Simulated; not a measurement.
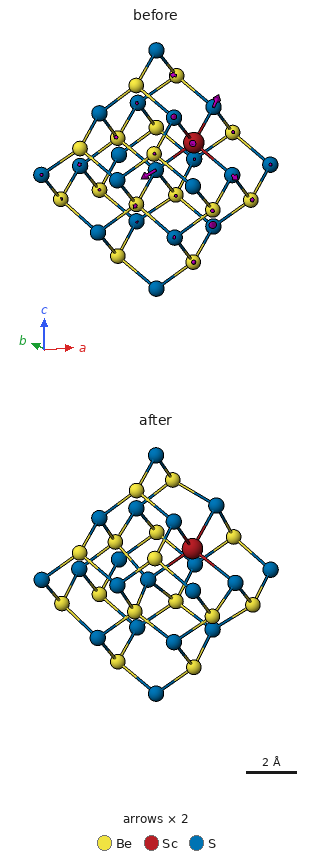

The structure of a defect cell of composition Be30Sc2S32 before (top) and after (bottom) a relaxation, at one scale. The purple arrows give the displacements, 2 times their true length.

Style: ball-and-stick. Shown: the atoms within 5.0 Å of the atom that moves most (axes of the cell of the calculation (origin shifted)), slightly off an axis.

Theory: DFT, PBEsol, PAW, plane waves. Set-up: plane-wave cutoff 420 eV; k-point mesh 1 × 1 × 1; mesh shifted by (0.25, 0.25, 0.25); no spin polarisation; atoms relaxed in a fixed cell; force threshold 0.03 eV/Å; at most 80 steps.

**Describe what moved and what it gained.**

The largest move is that of an S atom, 0.40 Å along [−1 1 −1]. Largest moves by element: S 0.40 Å, Sc 0.19 Å, Be 0.16 Å. The lattice vectors keep their values. Near-neighbour distances that change, for instance: S–Sc 2.096 → 2.395 Å, S–Sc 2.142 → 2.428 Å, S–Sc 2.128 → 2.402 Å, S–Sc 2.083 → 2.351 Å. Bond angles that change, for instance: Be–S–Sc 108.2° → 95.7°, S–Be–S 110.2° → 99.1°, S–Be–S 107.4° → 97.5°. After 11 geometry steps the energy has fallen by 6.026 eV per cell of the calculation. The largest force component goes from 3.7 to 0.012 eV/Å.

Timing: the PBEsol relaxation behind this (64 atoms in its input) took 67 s of wall time on 7 threads of Arm Neoverse V2. Launch command: `dft run in.yaml --threads 7 --pin off --max-ram 13300MiB --runs-dir r --events-out ev --progress --plain`. The host was shared with other jobs. The program was a development build.
